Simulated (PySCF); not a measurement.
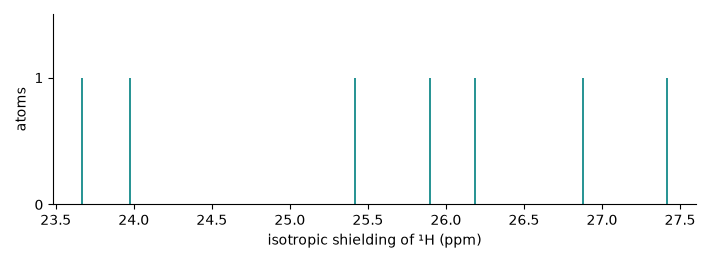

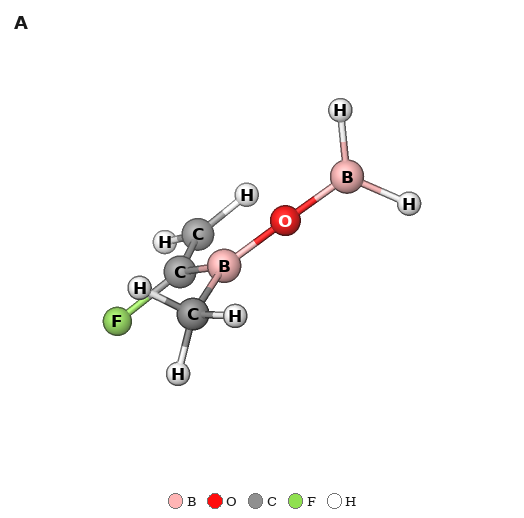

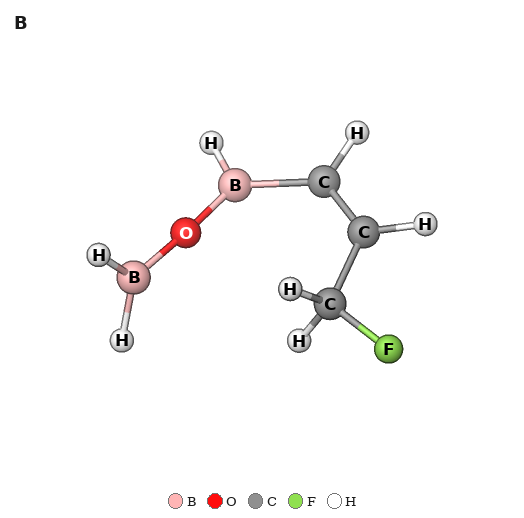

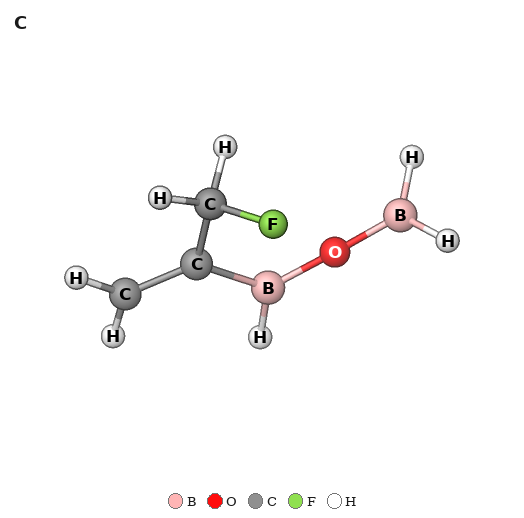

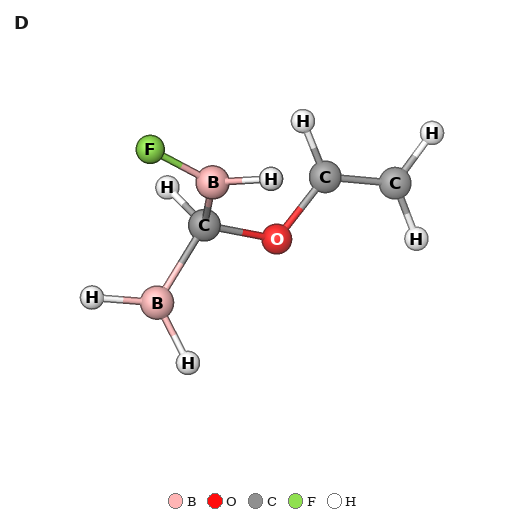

The sticks are computed shieldings of one of the molecules, for one fixed geometry (GFN2-xTB) with near-equal lines merged to their mean. Low shielding means a high chemical shift. Method: GIAO PBE0/pcSseg-1 NMR shielding, non-relativistic, gas phase (PySCF 2.14.0).

Match the spectrum to a structure.

D, `B[C@@H](BF)OC=C`. Its 7 H atoms give lines at 23.67, 23.98, 25.42, 25.90, 26.18, 26.88, 27.41 ppm.

The geometry is semi-empirical. Around B such bond lengths and angles can be off by a tenth of an ångström or more and by several degrees, and values that hang on the shape move with them.

Timing: 4 timed runs behind this (PBE0/pcSseg-1 NMR shielding; inputs of 14 atoms) took 30 to 36 s of wall time each, on one thread of Arm Neoverse N1. The hosts were shared, so the times are rough.
